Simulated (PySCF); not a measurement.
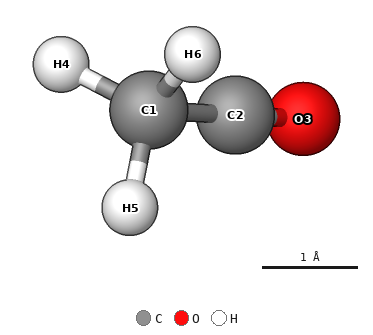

Figure 1. The structure as given in the input (ball-and-stick view, seen at a tilt; atoms are numbered from 1 in the order of the input). Bond lengths as drawn: C–C 1.42 Å, C–H 1.10 Å and C–O 1.11 Å.

**Single-point calculation of C₂H₃O (charge +1)**

System: C₂H₃O, charge +1, multiplicity 3.
Method: B3LYP/def2-TZVP, UKS (PySCF 2.14.0).

The geometry is that of the parent species in another charge or spin state. The geometry comes from this level: PBE0-D4/def2-TZVP.

Input file (input.py)
```python
from pyscf import gto, dft

molecule = gto.Mole()
molecule.atom = 'geometry.xyz'
molecule.verbose = 3
molecule.basis = 'def2-tzvp'
molecule.charge = 1
molecule.spin = 2
molecule.max_memory = 1860
molecule.build()

myscf = dft.UKS(molecule)
myscf.xc = 'b3lyp'
myscf.grids.level = 5
myscf.conv_tol = 1e-10
myscf.kernel()
if not myscf.converged:
    myscf = myscf.newton().run(myscf.mo_coeff, myscf.mo_occ)

e_final = myscf.e_tot
print('Final energy', e_final)
```

File geometry.xyz
```
6

C     -0.321600     0.308400    -0.192600
C      0.617700    -0.592600     0.370000
O      1.353900    -1.298000     0.810700
H     -0.073700     0.447100    -1.253200
H     -1.324100    -0.126000    -0.083500
H     -0.252100     1.261200     0.348500
```

Hardware: 1 thread of Intel Xeon @ 2.50GHz (Skylake/Cascade Lake), 32 GiB of memory available, shared host.

Launch command:
```bash
OMP_NUM_THREADS=1 python input.py
```

What the program printed
```
WARN: HOMO -0.0724245203941291 >= LUMO -0.453897593139987

WARN: HOMO -0.332088209551312 >= LUMO -0.562125863079711

WARN: HOMO -0.406937851232751 >= LUMO -0.634400715450735

WARN: HOMO -0.400425196960231 >= LUMO -0.604410012946516

WARN: HOMO -0.411519217884681 >= LUMO -0.604560061921223

WARN: HOMO -0.417200550677144 >= LUMO -0.601938037832571

WARN: HOMO -0.418798643156752 >= LUMO -0.600406058648726

WARN: HOMO -0.420223381775578 >= LUMO -0.600914811042802

WARN: HOMO -0.419865478529001 >= LUMO -0.600489811612839

WARN: HOMO -0.420046095943949 >= LUMO -0.600599902030801

WARN: HOMO -0.419915330723054 >= LUMO -0.600566177303008

WARN: HOMO -0.419867988292626 >= LUMO -0.600575882963774

WARN: HOMO -0.419863261405464 >= LUMO -0.600565280499936

WARN: HOMO -0.419866438315182 >= LUMO -0.600565557015852

WARN: HOMO -0.419868335197375 >= LUMO -0.600564564703845

WARN: HOMO -0.41986683349732 >= LUMO -0.600564659758899

WARN: HOMO -0.41986719971397 >= LUMO -0.600564605655766

WARN: HOMO -0.419867168415795 >= LUMO -0.600564577468848

WARN: HOMO -0.419867201278858 >= LUMO -0.600564610541358

WARN: HOMO -0.419867193816827 >= LUMO -0.600564643886273

WARN: HOMO -0.419867113996776 >= LUMO -0.600564613509075

WARN: HOMO -0.419867198470978 >= LUMO -0.600564644140146

converged SCF energy = -152.700632650094  <S^2> = 2.0059879  2S+1 = 3.0039893
Final energy -152.7006326500936
```

Summary

```csv
quantity,value
outcome,converged
total energy,−152.700633 hartree
basis functions,111
⟨S²⟩,2.006
wall time,51 s
peak memory,0.59 GiB
```

Notes

Further notes kept with the run: dipole of an ion depends on the origin.
